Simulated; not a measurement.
# CaSe2: candidate structures

2 trial structures of CaSe2 are relaxed, then compared.

Method: DFT PBE, scalar-relativistic, plane waves, PAW.

### Step 1. Starting point

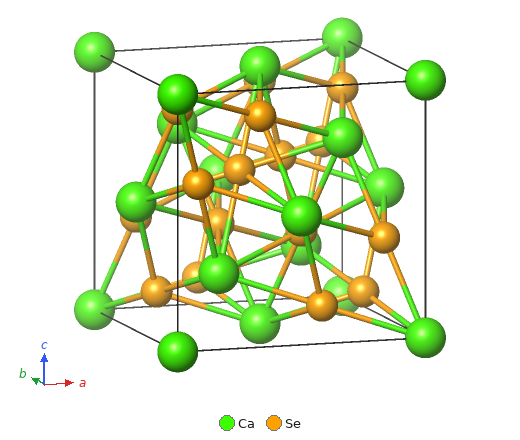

The starting structure, seen slightly off an axis (calcium green, selenium orange). Atoms on the faces are drawn again on the opposite ones. The cell drawn here is the conventional one.

As a file:

```
Ca Se
1.0
     0.00000    4.32971    4.32971
     4.32971    0.00000    4.32971
     4.32971    4.32971    0.00000
Ca Se
2 4
Direct
  0.00000 0.00000 0.00000
  0.25000 0.25000 0.25000
  0.62500 0.62500 0.62500
  0.12500 0.62500 0.62500
  0.62500 0.62500 0.12500
  0.62500 0.12500 0.62500
```

This is candidate A: cubic Laves (C15) type (Fd-3m, No. 227).

### Step 2. Probe: one point at the start (candidate A)

The input, input.yaml:

```yaml
crystal:
  lattice:
    - [0.0, 4.3297127421, 4.3297127421]
    - [4.3297127421, 0.0, 4.3297127421]
    - [4.3297127421, 4.3297127421, 0.0]
  atoms:
    - { symbol: Ca, position: [0.0, 0.0, 0.0] }
    - { symbol: Ca, position: [0.25, 0.25, 0.25] }
    - { symbol: Se, position: [0.625, 0.625, 0.625] }
    - { symbol: Se, position: [0.125, 0.625, 0.625] }
    - { symbol: Se, position: [0.625, 0.625, 0.125] }
    - { symbol: Se, position: [0.625, 0.125, 0.625] }
basis:
  ecutwfc: 420
kpoints:
  mp_grid: { grid: [4, 4, 4] }
hamiltonian:
  xc: pbe
scf:
  occupations: { method: gaussian, width: 0.1 }
  lower_state_search: "off"
output:
  forces: true
  stress: true
  eigenvalues: true
```

On the command line:

```console
$ dft run input.yaml --threads 1 --pin off --max-ram 2560MiB --backend cpu --events-out ev --progress --plain --runs-dir out
```

What it wrote, shortened:

```text
Warning: RAYON_NUM_THREADS=1 ignored (pool sized by the plan → 1); use --threads N
[...]
Pseudopotentials: kind: paw
Pseudopotential: Ca, paw, valence charge 10, recommended cutoff 420 eV (normal), Ca.paw
Pseudopotential: Se, paw, valence charge 16, recommended cutoff 420 eV (normal), Se.paw
Functional definition: PBE
[...]
Crystal: 6 atoms, lattice volume = 162.333 Å³
Basis set: ecut = 420 eV, 3143 PW (Γ), exchange–correlation on 90×90×90 points (8 copies of the dense FFT grid, shifted against one another)
Bands: 51, of which v1, the nominal top of the filled ones, is band 42 counted from 1 (41 counted from 0)
Symmetry: 48 space group operations
Space group: Fd-3m (ITA 227), of the structure as read, at distance tolerance 5.5e-5 Å
[...]
SCF converged after 7 iterations
Free energy (F): -25512.296947 eV
[...]
E sigma→0 (E₀):  -25512.281080 eV
Entropy (-TS):   -0.031734 eV (-5.289 meV/atom)
Fermi energy:    8.636851 eV
[...]
--- Forces (eV/Å), atoms counted from 1 ---
  atom   1  Ca     0.00000000    -0.00000000     0.00000000
  atom   2  Ca     0.00000000    -0.00000000     0.00000000
  atom   3  Se    -0.00000000     0.00000000     0.00000000
  atom   4  Se    -0.00000000    -0.00000000     0.00000000
  atom   5  Se    -0.00000000     0.00000000     0.00000000
  atom   6  Se     0.00000000     0.00000000     0.00000000
[...]
--- Stress (GPa, compression-positive) ---
       -2.376579      -0.000000       0.000000
       -0.000000      -2.376579      -0.000000
       -0.000000       0.000000      -2.376579
  P = ⅓ Tr σ = -2.3766 GPa (-23.766 kbar)
--- Band table (eV; the first three rows and the last of 8) ---
[...]
```

Wall time 3.2 s (1 thread of Intel Xeon at 2.80GHz (Skylake/Cascade Lake), shared host); peak memory 0.48 GiB.

From the probe: pressure -2.4 GPa, largest force 0.00 eV/Å, gap on this mesh none (metal). The gap decides the next run's mesh: 8×8×8 points.

### Step 3. Full relaxation (candidate A)

Changes to input.yaml since step 2:

```diff
@@ -15,3 +15,3 @@
 kpoints:
-  mp_grid: { grid: [4, 4, 4] }
+  mp_grid: { grid: [8, 8, 8] }
 hamiltonian:
@@ -20,3 +20,2 @@
   occupations: { method: gaussian, width: 0.1 }
-  lower_state_search: "off"
 output:
@@ -25 +24,6 @@
   eigenvalues: true
+relax:
+  adjacent_minimum: "off"
+  f_tol: 0.01
+  max_steps: 80
+  cell: { stress_tol: 0.05 }
```

On the command line:

```console
$ dft run input.yaml --threads 1 --pin off --max-ram 2560MiB --backend cpu --events-out ev --progress --plain --runs-dir out
```

What it wrote:

```text
Warning: RAYON_NUM_THREADS=1 ignored (pool sized by the plan → 1); use --threads N
Engine: dft, x86_64-unknown-linux-gnu
Pseudopotentials: kind: paw
Pseudopotential: Ca, paw, valence charge 10, recommended cutoff 420 eV (normal), Ca.paw
Pseudopotential: Se, paw, valence charge 16, recommended cutoff 420 eV (normal), Se.paw
Functional definition: PBE
  parameter kappa = 0.804
  parameter beta = 0.06672455060314922
  exchange = pbe_x(kappa = kappa, mu = beta*pi^2/3)
  correlation = pbe_c(beta = beta)
Crystal: 6 atoms, lattice volume = 162.333 Å³
Basis set: ecut = 420 eV, 3143 PW (Γ), exchange–correlation on 90×90×90 points (8 copies of the dense FFT grid, shifted against one another)
Bands: 51, of which v1, the nominal top of the filled ones, is band 42 counted from 1 (41 counted from 0)
Symmetry: 48 space group operations
Space group: Fd-3m (ITA 227), of the structure as read, at distance tolerance 5.5e-5 Å
k-points: 29 of 512
Non-local potential: Ca, projectors of the file, l = 0: 3, l = 1: 2, l = 2: 2
Non-local potential: Se, projectors of the file, l = 0: 2, l = 1: 2, l = 2: 3, l = 3: 1
PAW form: soft (Blöchl's): semilocal exchange-correlation on the pseudo side does not see the compensation charge
PAW one-centre angular grid: Ca, 110 points (default); XC on 64 Gauss nodes
PAW one-centre angular grid: Se, 590 points (default); XC on 64 Gauss nodes
Initial density: superposition of atomic densities (neutral atoms: chi_scale 0, normalization atom), corrected by the library's trained network
Initial wavefunctions: pseudopotential atomic-orbital guess
Functional: x = pbe(κ = 0.804, μ = 0.2195149727645171), c = pbe(β = 0.06672455060314922)
SCF iter   1: F=—  HF=-25512.342391 eV  |F-HF|=—  |Δ(HF+E_count)|=         —  Δρ=3.95e-3  dr2=9.19e-2  ethr=1.77e-3  ⟨swp⟩=8.5  Hψ=6360  notcnv=0
preconditioner: auto → Kerker (q_TF=auto, 2.445 Å⁻¹)  [metal: Δε(μ)=0.032 eV  Ē_g=7.378 eV  σ=0.100 eV  W_gap=0.18  n_scr=50 (ndim 8)  ℏωp=15.4 eV  f_vac=0.000  D(μ)=5.63/eV (n_scr^D=50)]
SCF iter   2: F=—  HF=-25512.334336 eV  |F-HF|=—  |Δ(HF+E_count)|=   8.05e-3  Δρ=1.07e-3  dr2=7.88e-3  ethr=1.09e-4  ⟨swp⟩=1.1  Hψ=1716  notcnv=0  defer=18
SCF iter   3: F=—  HF=-25512.333011 eV  |F-HF|=—  |Δ(HF+E_count)|=   1.32e-3  Δρ=5.58e-4  dr2=1.76e-3  ethr=9.39e-6  ⟨swp⟩=2.1  Hψ=2445  notcnv=0  defer=18
SCF iter   4: F=—  HF=-25512.332778 eV  |F-HF|=—  |Δ(HF+E_count)|=   2.34e-4  Δρ=3.04e-4  dr2=1.99e-4  ethr=2.09e-6  ⟨swp⟩=2.0  Hψ=1559  notcnv=0  defer=18
SCF iter   5: F=—  HF=-25512.332764 eV  |F-HF|=—  |Δ(HF+E_count)|=   1.37e-5  Δρ=7.88e-5  dr2=1.34e-5  ethr=2.37e-7  ⟨swp⟩=2.0  Hψ=1615  notcnv=0  defer=18
SCF iter   6: F=—  HF=-25512.332839 eV  |F-HF|=—  |Δ(HF+E_count)|=   7.45e-5  Δρ=1.88e-5  dr2=7.37e-7  ethr=1.60e-8  ⟨swp⟩=2.0  Hψ=1811  notcnv=0  defer=18
SCF iter   7: F=-25512.332839 eV  HF=-25512.332839 eV  |F-HF|=1.37e-8  |Δ(HF+E_count)|=   7.35e-8  Δρ=2.77e-6  dr2=1.32e-8  ethr=1.19e-10  ⟨swp⟩=8.9  Hψ=6062  notcnv=0
SCF 1 converged in 7 iterations: F = -25512.332839 eV  dr2 = 1.32e-8
relax step   1: F+E_penalty+E_count = -25512.33283865 eV  Δ(F+E_penalty+E_count) = +0.000e0 eV  max|allowed force component| = 2.217e-18 eV/Å  Δτ_max = 0.0000 Å  P = -2.545 GPa  Ω = 162.333 Å³  (7 SCF iters, dr2 threshold 1.00e-7 eV, accepted)
Crystal: 6 atoms, lattice volume = 152.314 Å³
Basis set: ecut = 420 eV, 2975 PW (Γ), exchange–correlation on 90×90×90 points (8 copies of the dense FFT grid, shifted against one another)
Initial density: handed on by an earlier stage of this run
Initial wavefunctions: those handed on with the density
iter 1 solved again at ethr=5.18e-4 eV; its pass at ethr=3.10e-3 eV (dr2=4.35e-1 eV) is discarded
SCF iter   1: F=—  HF=-25512.496442 eV  |F-HF|=—  |Δ(HF+E_count)|=         —  Δρ=8.21e-3  dr2=4.34e-1  ethr=5.18e-4  ⟨swp⟩=1.0  Hψ=6564  notcnv=0
preconditioner: auto → Kerker (q_TF=auto, 2.471 Å⁻¹)  [metal: Δε(μ)=0.031 eV  Ē_g=7.364 eV  σ=0.100 eV  W_gap=0.17  n_scr=50 (ndim 8)  ℏωp=15.9 eV  f_vac=0.000  D(μ)=5.33/eV (n_scr^D=50)]
SCF iter   2: F=—  HF=-25512.434398 eV  |F-HF|=—  |Δ(HF+E_count)|=   6.20e-2  Δρ=2.82e-3  dr2=6.05e-2  ethr=5.17e-4  ⟨swp⟩=2.0  Hψ=1801  notcnv=0
SCF iter   3: F=—  HF=-25512.422728 eV  |F-HF|=—  |Δ(HF+E_count)|=   1.17e-2  Δρ=1.30e-3  dr2=5.99e-3  ethr=7.20e-5  ⟨swp⟩=2.0  Hψ=1964  notcnv=0
SCF iter   4: F=—  HF=-25512.421682 eV  |F-HF|=—  |Δ(HF+E_count)|=   1.05e-3  Δρ=6.50e-4  dr2=6.07e-4  ethr=7.13e-6  ⟨swp⟩=2.2  Hψ=2001  notcnv=0
SCF iter   5: F=—  HF=-25512.421629 eV  |F-HF|=—  |Δ(HF+E_count)|=   5.29e-5  Δρ=1.71e-4  dr2=4.94e-5  ethr=7.22e-7  ⟨swp⟩=2.4  Hψ=2423  notcnv=0
SCF iter   6: F=—  HF=-25512.421705 eV  |F-HF|=—  |Δ(HF+E_count)|=   7.64e-5  Δρ=3.27e-5  dr2=1.59e-6  ethr=5.89e-8  ⟨swp⟩=2.7  Hψ=2761  notcnv=0
SCF iter   7: F=-25512.421706 eV  HF=-25512.421706 eV  |F-HF|=4.81e-8  |Δ(HF+E_count)|=   2.47e-7  Δρ=7.63e-6  dr2=1.81e-7  ethr=7.14e-10  ⟨swp⟩=6.6  Hψ=6303  notcnv=0
SCF 2 converged in 7 iterations: F = -25512.421706 eV  dr2 = 1.81e-7
relax step   2: F+E_penalty+E_count = -25512.42170556 eV  Δ(F+E_penalty+E_count) = -8.887e-2 eV  max|allowed force component| = 1.687e-18 eV/Å  Δτ_max = 0.0000 Å  P = -0.156 GPa  Ω = 152.314 Å³  energy of the carried Pulay correction = +5.127e-4 eV  (7 SCF iters, dr2 threshold 6.00e-7 eV, accepted)
Crystal: 6 atoms, lattice volume = 151.703 Å³
iter 1 solved again at ethr=2.05e-6 eV; its pass at ethr=3.10e-3 eV (dr2=1.72e-3 eV) is discarded
SCF iter   1: F=—  HF=-25512.422243 eV  |F-HF|=—  |Δ(HF+E_count)|=         —  Δρ=5.19e-4  dr2=1.71e-3  ethr=2.05e-6  ⟨swp⟩=2.4  Hψ=6040  notcnv=0
preconditioner: auto → Kerker (q_TF=auto, 2.472 Å⁻¹)  [metal: Δε(μ)=0.014 eV  Ē_g=7.564 eV  σ=0.100 eV  W_gap=0.08  n_scr=50 (ndim 8)  ℏωp=16.0 eV  f_vac=0.000  D(μ)=5.66/eV (n_scr^D=58)]
SCF iter   2: F=—  HF=-25512.421989 eV  |F-HF|=—  |Δ(HF+E_count)|=   2.54e-4  Δρ=1.90e-4  dr2=2.73e-4  ethr=2.03e-6  ⟨swp⟩=1.6  Hψ=1508  notcnv=0
SCF iter   3: F=—  HF=-25512.421935 eV  |F-HF|=—  |Δ(HF+E_count)|=   5.37e-5  Δρ=8.30e-5  dr2=2.15e-5  ethr=3.26e-7  ⟨swp⟩=2.1  Hψ=1993  notcnv=0
SCF iter   4: F=—  HF=-25512.422008 eV  |F-HF|=—  |Δ(HF+E_count)|=   7.32e-5  Δρ=4.24e-5  dr2=2.53e-6  ethr=2.56e-8  ⟨swp⟩=2.6  Hψ=2438  notcnv=0
SCF iter   5: F=—  HF=-25512.422008 eV  |F-HF|=—  |Δ(HF+E_count)|=   2.36e-7  Δρ=1.09e-5  dr2=1.98e-7  ethr=3.02e-9  ⟨swp⟩=2.3  Hψ=2365  notcnv=0
SCF iter   6: F=-25512.422008 eV  HF=-25512.422008 eV  |F-HF|=1.53e-9  |Δ(HF+E_count)|=   2.60e-8  Δρ=1.94e-6  dr2=7.32e-9  ethr=7.23e-11  ⟨swp⟩=5.2  Hψ=5621  notcnv=0
SCF 3 converged in 6 iterations: F = -25512.422008 eV  dr2 = 7.32e-9
relax step   3: F+E_penalty+E_count = -25512.42200828 eV  Δ(F+E_penalty+E_count) = -3.027e-4 eV  max|allowed force component| = 1.765e-18 eV/Å  Δτ_max = 0.0000 Å  P = +0.015 GPa  Ω = 151.703 Å³  energy of the carried Pulay correction = +5.450e-4 eV  (6 SCF iters, dr2 threshold 6.07e-8 eV, accepted)
Initial wavefunctions: pseudopotential atomic-orbital guess (no wavefunctions were taken with the density)
iter 1 solved again at ethr=2.68e-6 eV; its pass at ethr=3.10e-3 eV (dr2=2.25e-3 eV) is discarded
SCF iter   1: F=—  HF=-25512.421373 eV  |F-HF|=—  |Δ(HF+E_count)|=         —  Δρ=5.16e-5  dr2=5.25e-7  ethr=2.68e-6  ⟨swp⟩=2.0  Hψ=9244  notcnv=0
eigensolver tolerance schedule: the retry pair's looser diagonalisation over-reported the residual by 4284.02 of it (diagonalisation noise at an unbounded share of the residual, at the tolerance the schedule requests for it); recorded, not acted on — ethr = c·dr2/N_el stays at c = 1.0e-1
preconditioner: auto → Kerker (q_TF=auto, 2.472 Å⁻¹)  [metal: Δε(μ)=0.016 eV  Ē_g=7.563 eV  σ=0.100 eV  W_gap=0.09  n_scr=50 (ndim 8)  ℏωp=16.0 eV  f_vac=0.000  D(μ)=5.70/eV (n_scr^D=58)]
SCF iter   2: F=—  HF=-25512.421440 eV  |F-HF|=—  |Δ(HF+E_count)|=   6.71e-5  Δρ=2.78e-5  dr2=2.36e-7  ethr=6.26e-10  ⟨swp⟩=2.7  Hψ=2945  notcnv=0
SCF iter   3: F=—  HF=-25512.421440 eV  |F-HF|=—  |Δ(HF+E_count)|=   1.67e-7  Δρ=9.67e-6  dr2=2.61e-8  ethr=2.81e-10  ⟨swp⟩=2.2  Hψ=1977  notcnv=0
SCF iter   4: F=—  HF=-25512.421440 eV  |F-HF|=—  |Δ(HF+E_count)|=   1.78e-8  Δρ=1.41e-6  dr2=1.51e-9  ethr=3.11e-11  ⟨swp⟩=2.0  Hψ=2111  notcnv=0
SCF iter   5: F=—  HF=-25512.421440 eV  |F-HF|=—  |Δ(HF+E_count)|=  4.66e-10  Δρ=2.10e-7  dr2=6.08e-11  ethr=1.80e-12  ⟨swp⟩=2.3  Hψ=2640  notcnv=0
SCF iter   6: F=-25512.421440 eV  HF=-25512.421440 eV  |F-HF|=7.28e-12  |Δ(HF+E_count)|=  3.64e-12  Δρ=4.97e-8  dr2=9.45e-12  ethr=1.00e-12  ⟨swp⟩=4.2  Hψ=5079  notcnv=0
SCF 4 converged in 6 iterations: F = -25512.421440 eV  dr2 = 9.45e-12
relax step   4: F+E_penalty+E_count = -25512.42144041 eV  Δ(F+E_penalty+E_count) = +5.679e-4 eV  max|allowed force component| = 1.662e-18 eV/Å  Δτ_max = 0.0000 Å  P = +0.015 GPa  Ω = 151.703 Å³  stress off target by 1.52e-2 GPa  SCF on the basis re-selected at this cell (its energy is not comparable with the rows above)  (6 SCF iters)
basis re-selected at this cell: Δ(F+E_penalty+E_count) = +5.679e-4 eV, ΔP = +0.000 GPa vs the last step (what re-selecting the basis moved, of the pressure what is left beyond the Pulay correction that the steps carried, after the strain that the cell walked since its last selection, with what the two solves' SCF thresholds leave and, on support functions, any second-order correction that the steps lacked; it is no measure of the basis error at this ecutwfc). This SCF's stress stands 1.52e-2 GPa from its target on what of the cell is left free (relax.cell.stress_tol is 5.00e-2 GPa) and its largest allowed force component is 1.66e-18 eV/Å (relax.f_tol is 1.00e-2 eV/Å): within both
SCF converged after 6 iterations
Free energy (F): -25512.421440 eV
Harris-Foulkes:  -25512.421440 eV  (|F-HF|=7.28e-12)
Internal energy: -25512.392965 eV  (E = F + TS)
E sigma→0 (E₀):  -25512.407203 eV
Entropy (-TS):   -0.028476 eV (-4.746 meV/atom)
Fermi energy:    9.560658 eV
--- Per-component energies (eV) ---
  E_band       = -1764.447445
  E_kinetic    = 1024.239137
  E_local      = -11423.088329  (includes V_loc(G=0)·N_el)
  E_nonlocal   = -2252.725740
  E_hartree    = 5438.858994
  E_xc         = -690.486307
  E_vxc        = -733.943927  (∫ρ·V_xc dr)
  E_paw        = -9363.042203  (= ΣΔE_a)
  E_vpaw       = 743.355996  (= ΣTr[D̂ρ^β])
  E_aug_tail   = -0.002399  (compensation charges beyond the density's cutoff)
  E_ewald      = -8246.146118
  E_smearing   = -0.028476  (= −TS)
  E_closure    = 0.000000  (closes the sum)
  Σ components = -25512.421440   (vs F -25512.421440, Δ=0.00e0)
--- Forces (eV/Å), atoms counted from 1 ---
  atom   1  Ca     0.00000000    -0.00000000     0.00000000
  atom   2  Ca    -0.00000000     0.00000000    -0.00000000
  atom   3  Se    -0.00000000     0.00000000    -0.00000000
  atom   4  Se     0.00000000    -0.00000000     0.00000000
  atom   5  Se     0.00000000    -0.00000000     0.00000000
  atom   6  Se     0.00000000     0.00000000    -0.00000000
  max |Σ_I F_I| component: 1.45e-19 eV/Å
--- Stress (GPa, compression-positive) ---
        0.015198       0.000000      -0.000000
       -0.000000       0.015198       0.000000
       -0.000000       0.000000       0.015198
  P = ⅓ Tr σ = 0.0152 GPa (0.152 kbar)
--- Band table (eV; the first three rows and the last of 29) ---
  k-point 0: bands = ["-38.9027", "-38.8923", "-38.8923", "-38.8923", "-38.8653", "-38.8653", "-38.8635", "-38.8635", "-38.8635", "-38.8530", "-38.8530", "-38.8530", "-38.7632", "-38.7632", "-38.7632", "-38.7622", "-38.7622", "-38.7599", "-38.7599", "-38.7599", "-33.3549", "-33.3344", "-14.3571", "-14.3571", "-14.3571", "-14.2883", "-14.2883", "-14.2883", "-5.7992", "-2.9041", "-2.9041", "-2.9041", "2.3915", "4.1973", "4.1973", "4.1973", "5.1869", "5.1869", "8.3745", "9.9008", "9.9008", "9.9008", "10.3942", "10.3942", "10.3942", "11.0172", "11.0172", "11.0172", "12.2951", "12.2951", "12.4313"]
  k-point 1: bands = ["-38.9024", "-38.8926", "-38.8923", "-38.8923", "-38.8651", "-38.8651", "-38.8636", "-38.8633", "-38.8633", "-38.8534", "-38.8534", "-38.8530", "-38.7632", "-38.7632", "-38.7632", "-38.7622", "-38.7622", "-38.7600", "-38.7600", "-38.7599", "-33.3543", "-33.3350", "-14.3583", "-14.3583", "-14.3571", "-14.2889", "-14.2870", "-14.2870", "-5.7411", "-3.0581", "-2.9132", "-2.9132", "2.5939", "4.2022", "4.2816", "4.2816", "5.2353", "5.2353", "8.6187", "9.4487", "9.4487", "9.9093", "10.2099", "10.5307", "10.5526", "10.5526", "10.9347", "10.9347", "12.1796", "12.1796", "12.2090"]
  k-point 2: bands = ["-38.9015", "-38.8932", "-38.8922", "-38.8922", "-38.8648", "-38.8648", "-38.8638", "-38.8625", "-38.8625", "-38.8545", "-38.8545", "-38.8530", "-38.7632", "-38.7630", "-38.7630", "-38.7622", "-38.7622", "-38.7603", "-38.7603", "-38.7599", "-33.3527", "-33.3366", "-14.3612", "-14.3612", "-14.3573", "-14.2902", "-14.2843", "-14.2843", "-5.5783", "-3.4282", "-2.9349", "-2.9349", "2.9954", "4.3880", "4.4723", "4.4723", "5.4293", "5.4293", "8.5635", "8.5635", "8.9519", "9.5512", "9.9299", "9.9960", "10.7142", "10.7142", "10.8593", "10.8593", "11.9513", "11.9513", "12.0474"]
  k-point 28: bands = ["-38.8973", "-38.8973", "-38.8918", "-38.8918", "-38.8645", "-38.8645", "-38.8617", "-38.8617", "-38.8586", "-38.8586", "-38.8559", "-38.8559", "-38.7629", "-38.7629", "-38.7621", "-38.7621", "-38.7615", "-38.7615", "-38.7606", "-38.7606", "-33.3446", "-33.3446", "-14.3740", "-14.3740", "-14.3237", "-14.3237", "-14.2736", "-14.2736", "-4.6637", "-4.6637", "-3.0303", "-3.0303", "4.6435", "4.6435", "4.7197", "4.7197", "6.4363", "6.4363", "6.7616", "6.7616", "8.5417", "8.5417", "9.6084", "9.6084", "10.5972", "10.5972", "10.8840", "10.8840", "11.3861", "11.3861", "12.2940"]
--- Relaxed structure (3 steps of the walk, 3 accepted, 1 SCFs on fresh bases) ---
  F+E_penalty+E_count = -25512.42144041 eV   max|allowed force component| = 1.662e-18 eV/Å   (the final SCF, on the basis selected at the relaxed cell)
  cell:  # Å, volume = 151.7032 Å³
    - [4.649526980017225e-34, 4.233064645476566, 4.233064645476566]
    - [4.233064645476566, 5.095372032895587e-35, 4.233064645476566]
    - [4.233064645476566, 4.233064645476566, 4.649526980017225e-34]
  atoms:
    - { symbol: Ca, position: [-7.056450647551955e-36, 9.530069633099408e-36, -3.665782672240568e-36] }
    - { symbol: Ca, position: [0.25, 0.25, 0.25] }
    - { symbol: Se, position: [0.6250000000000001, 0.6250000000000001, 0.6250000000000001] }
    - { symbol: Se, position: [0.12499999999999989, 0.6250000000000001, 0.625] }
    - { symbol: Se, position: [0.6250000000000001, 0.6250000000000001, 0.12499999999999989] }
    - { symbol: Se, position: [0.6250000000000001, 0.12499999999999989, 0.625] }
```

It took 40 s on 1 thread of Intel Xeon at 2.80GHz (Skylake/Cascade Lake), shared host; peak memory 0.58 GiB.

The steps of the relaxation:

```csv
step,E - E(step 1) (eV/cell),largest force component (eV/Å),pressure (GPa),volume (Å³)
1,0.0000,0.0000,-2.54,162.33
2,-0.0889,0.0000,-0.16,152.31
3,-0.0892,0.0000,0.01,151.70
4,-0.0886,0.0000,0.02,151.70
```

Step 1 is the start. Step 4 repeats the geometry before it on a plane-wave basis chosen anew for that cell, so its energy need not be comparable with the rows above.

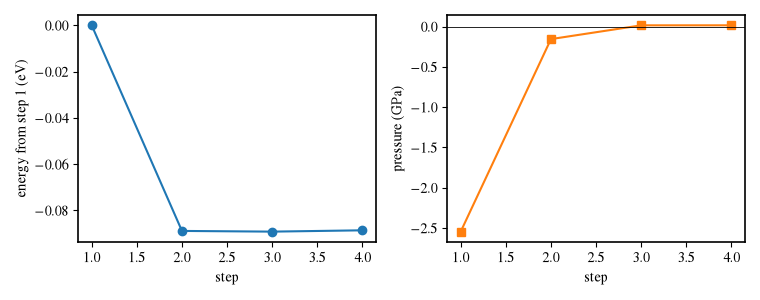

Energy and pressure along the relaxation.

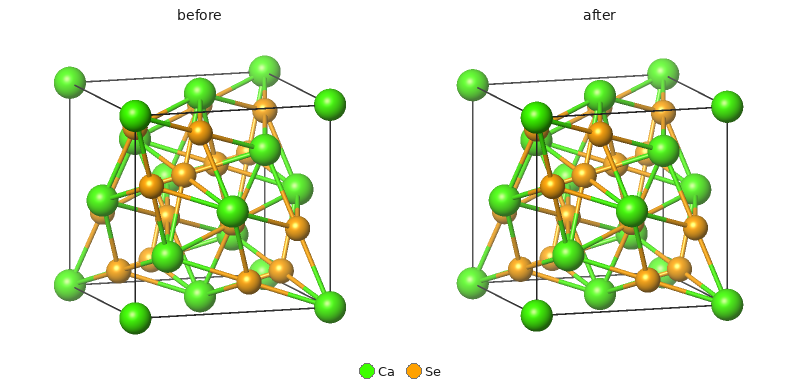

The structure before (left) and after (right) the relaxation, drawn at the same scale.

Lengths and angles in the start's conventional setting:

|  | before | after | change |
| --- | --- | --- | --- |
| a (Å) | 8.659 | 8.466 | -2.2 % |
| b (Å) | 8.659 | 8.466 | -2.2 % |
| c (Å) | 8.659 | 8.466 | -2.2 % |
| volume (Å³/atom) | 27.06 | 25.28 | -6.5 % |
| shortest distance (Å) | 3.062 | 2.993 | -2.2 % |
| space group (0.01 Å) | Fd-3m | Fd-3m | same |

The run keeps the 48 symmetry operations of the start, so it could not have lowered the symmetry.

(Continued in part 2 of 4.)
